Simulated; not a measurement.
```cif
data_structure
_symmetry_space_group_name_H-M 'P 1'
_symmetry_Int_Tables_number 1
_cell_length_a 6.4274
_cell_length_b 6.4274
_cell_length_c 12.8549
_cell_angle_alpha 30.838
_cell_angle_beta 30.838
_cell_angle_gamma 30.838
_cell_volume 123.77
loop_
_atom_site_label
_atom_site_type_symbol
_atom_site_fract_x
_atom_site_fract_y
_atom_site_fract_z
_atom_site_occupancy
Pd1 Pd 0.00000 0.00000 0.00000 1
Yb1 Yb 0.50000 0.50000 0.25000 1
O1 O 0.10974 0.10974 0.05487 1
O2 O 0.89026 0.89026 0.44513 1
Pd2 Pd 0.00000 0.00000 0.50000 1
Yb2 Yb 0.50000 0.50000 0.75000 1
O3 O 0.10974 0.10974 0.55487 1
O4 O 0.89026 0.89026 0.94513 1
```

Space group R-3m (the run itself found C2/m); started from the delafossite prototype, which need not be the ambient phase; Hubbard U of 6 eV on Yb f only; the program warned that a starting moment wasn't kept; spin-polarised.

All numbers below come from an electronic-structure code, DFT PBE+U, scalar-relativistic, plane waves, PAW.

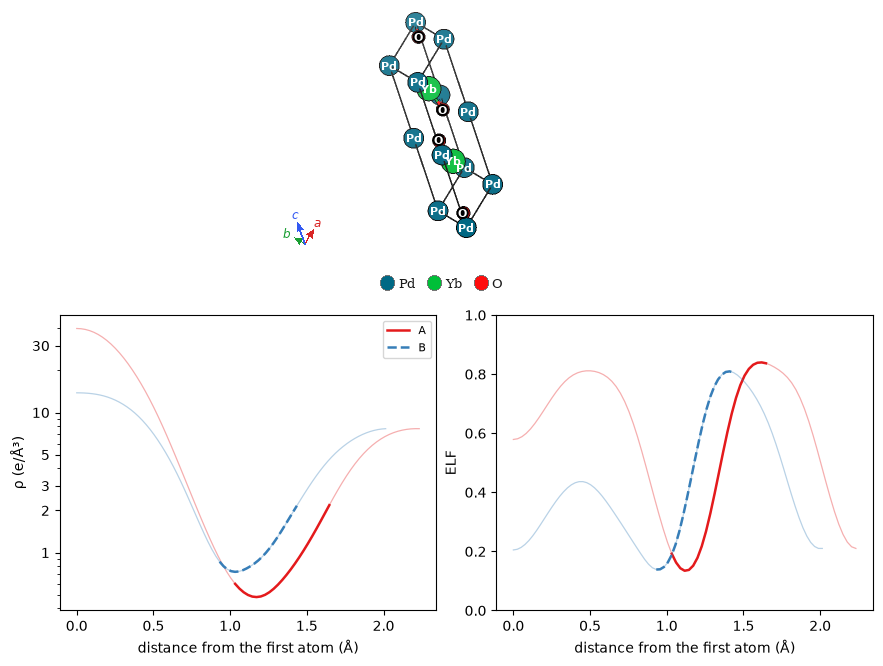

YbPdO₂. Valence electron density and electron localisation function along straight lines between neighbouring atoms. Thin, pale parts lie inside the atomic spheres. The structure is drawn too.

In a PAW calculation such maps are meaningful between the atoms, not at the nuclei.

Question: Which curve belongs to which contact (Pd–O and Yb–O)? The first atom named is at distance zero.

Answer: Curve A: Yb–O (2.23 Å): ρ is about 0.5 e/Å³ halfway; the ELF peaks at about 0.85 in the valence shell of O, 0.6 Å from its nucleus, and drops to about 0.15 between the two atoms (no shared electron pair shows on this line). Curve B: Pd–O (2.01 Å): the density is about 0.74 e/Å³ at the midpoint; the ELF peaks at about 0.80 in the valence shell of O, 0.6 Å from its nucleus, and is about 0.15 at the midpoint: no localised pair shows between them.

Run time: the PBE+U single point behind this (8 atoms in its input) took 3.9 min of wall time on 2 threads of Arm Neoverse V2, with a peak memory of 2.2 GiB. The command was `dft run input.yaml --threads 2 --pin off --max-ram 2662MiB --backend cpu --events-out ev --progress --plain --runs-dir out`. The host was shared, so the time is rough. The program was a development build.
